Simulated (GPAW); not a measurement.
# W chain with one Se atom in line: one junction, four ways to compute it

The conductance of a W chain with one Se atom in line at zero bias, for electrons of each energy, on one geometry (GPAW), by PBE and DZP basis; PBE and SZP basis; PBE and SZ basis; RPBE and DZP basis. SZ, SZP and DZP are atomic-orbital bases of growing size. The atoms stand where they were built, without relaxation. Spin–orbit coupling is left out. Both spins are treated alike.

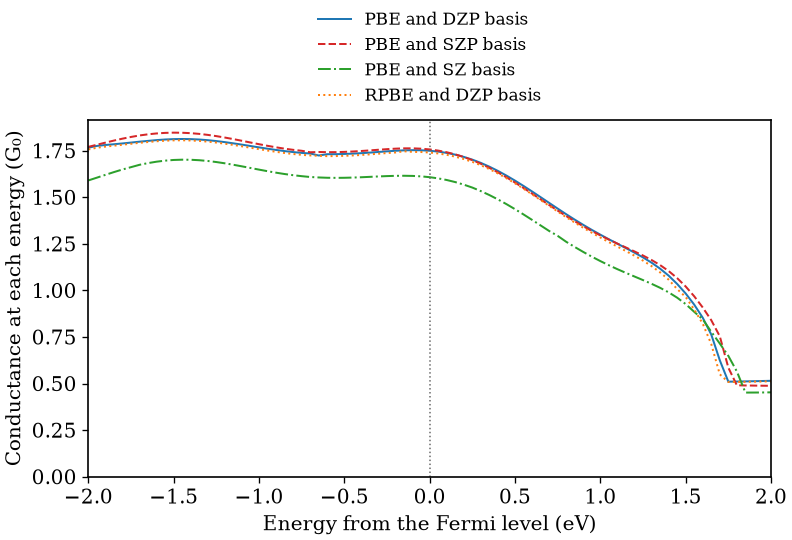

| run | conductance at the Fermi level (G₀ = 2e²/h) |
| --- | --- |
| PBE and DZP basis | 1.75 |
| PBE and SZP basis | 1.76 |
| PBE and SZ basis | 1.61 |
| RPBE and DZP basis | 1.74 |

At the Fermi level the conductances lie within 10 % of each other. Over the whole window the curves differ from the first one by 0.03, 0.13 and 0.02 (root mean square). The largest difference from the first one anywhere in the window is 0.18 G₀.

Wall times in the study that this comes from, which may hold more runs than are used here (GPAW, transmission, W14Se, 15 atoms, k-mesh 1×1×3, transverse mesh 1×1), all on 1 thread of Arm Neoverse V1, shared host:

| level | basis | wall time |
| --- | --- | --- |
| PBE, LCAO | dzp | 2.9 min |
| PBE, LCAO | szp(dzp) | 93 s |
| PBE, LCAO | sz(dzp) | 78 s |
| RPBE, LCAO | dzp | 3 min |
